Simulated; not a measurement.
# Layer-resolved density of states of Na/Cu(110)

The density of states of Na/Cu(110), projected onto the atoms of each layer (PBE, 6 × 6 k-points in the plane). Symbols along the top name the layers, the dashed line is the Fermi level. The brightest or darkest 1 % of values share one colour.

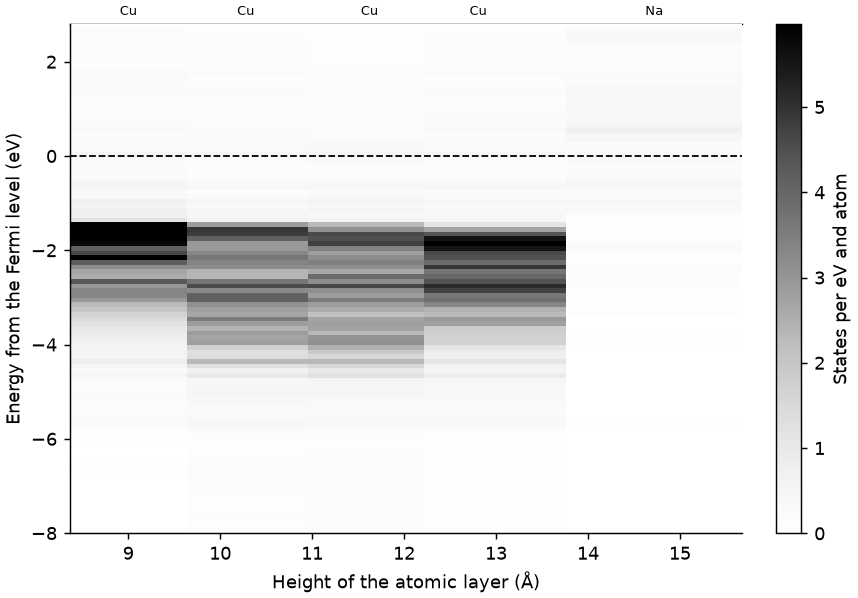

Within 1 eV of the Fermi level the Na layer at 14.7 Å has the most states, 0.36 per eV and atom, and the Cu layers at 10.3 and 12.8 Å the fewest, 0.26. There is one Na atom to 18.4 Å² of surface. Na sits on the upper face alone, in hollows; whether it would rather sit elsewhere isn't told here. The lower face is bare. Only some of the empty bands were computed, so the map stops below the last of them and may lack states near its top.

The run (relaxation of atoms and DOS, PBE, NaCu8, 18 atoms, k-mesh 6×6×1, cutoff 420 eV) took 12 min on 4 threads of Arm Neoverse N1, shared host.
